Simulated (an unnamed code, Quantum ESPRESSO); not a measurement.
# 1T-BiTeI, 1 layer: the dipole at a withheld member of a series

**Set-up.** Quantum ESPRESSO 7.5, PBE, GBRV ultrasoft. Cell and atoms are relaxed without a field with a D3(BJ) correction and then held. Sawtooth field with dipole correction, 17 Å of vacuum in the starting cell, Fermi-Dirac smearing of 0.002 Ry; bands along a path at each field. The series steps the field along the normal.

| field along the normal | dipole (e Å) |
| --- | --- |
| 0 V/Å | 0.034 |
| 0.05 V/Å | 0.062 |
| 0.1 V/Å | 0.090 |
| 0.2 V/Å | 0.145 |
| 0.4 V/Å | 0.254 |

To predict: What is the dipole at 0.3 V/Å?

By hand: The rows at 0.2 V/Å and 0.4 V/Å give a slope of (0.254 − (0.145))/(0.4 − (0.2)) = 0.545, so a straight line gives 0.199 e Å. A parabola through these and the row at 0.1 V/Å gives 0.200 e Å.

What the calculation gave: 0.199 e Å. The line misses by 0.000 and the parabola by +0.001 e Å. Both misses are under 5 % of the step from the nearer row.

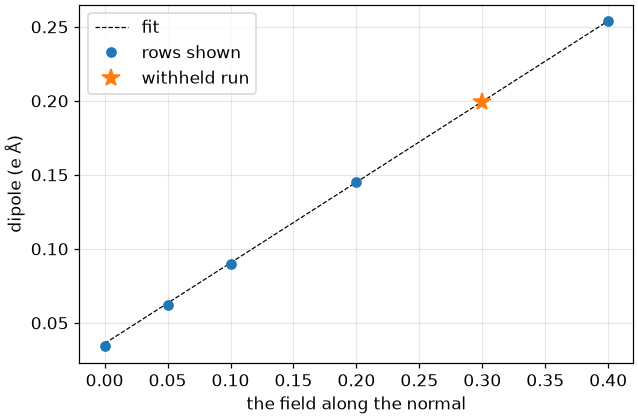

The rows shown, the fit and the withheld run.

Caveats: Ions are held; semilocal gaps are too small; in strong fields empty levels can belong to the vacuum; one stacking. Members without a usable value, or on the other side of zero field or charge, are not listed.

Measured cost of this study's runs, whether or not they are used above (PBE, BiTeI, 3 atoms), all on 4 MPI ranks of AMD EPYC 7B13 (Zen 3), shared host:

| program | run | k-mesh | cutoff | runs | wall time |
| --- | --- | --- | --- | --- | --- |
| Quantum ESPRESSO's pw.x | SCF | 6×6×1 | 40 Ry | 11 | 21 to 27 s each |
| Quantum ESPRESSO's pp.x | post-processing | – | – | 11 | 2 to 2.2 s each |
| Quantum ESPRESSO's pw.x | bands at fixed density | – | 40 Ry | 11 | 18 to 21 s each |

Each time is that of one step. Some steps read the files of earlier runs, which need not all be listed here.
